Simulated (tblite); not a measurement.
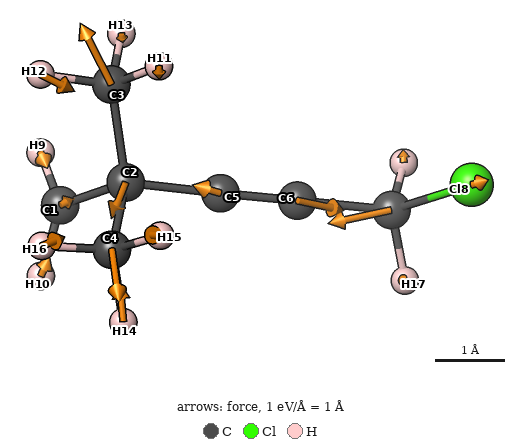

Starting geometry of C7H10Cl (multiplicity 2) with the computed forces as orange arrows. A ball-and-stick model, seen at a tilt.

Level of theory: GFN2-xTB geometry optimisation, gas phase (tblite 0.8.0). 

> What follows when this structure is relaxed?

It isn't relaxed: the largest force vector, on a C atom, is 1.06 eV/Å. The final displacements have little in common with the starting forces (cosine between the two patterns 0.23). An H atom moves most after the best rigid fit: 0.18 Å. Largest moves by element: H 0.18 Å, C 0.11 Å, Cl 0.05 Å. Some distances before and after: C–C 1.468 → 1.438 Å, C–Cl 1.783 → 1.809 Å, C–H 1.109 → 1.088 Å, C–C 1.518 → 1.534 Å. Among the angles between lasting bonds that change: C–C–C 179.0° → 174.3°, C–C–C 179.7° → 175.0°, C–C–C 107.7° → 103.4°. After 53 geometry steps the energy has fallen by 9.04 kJ/mol. Cost: 0.38 s on 1 thread of Intel(R) Xeon(R) Platinum 8488C, on a shared host.
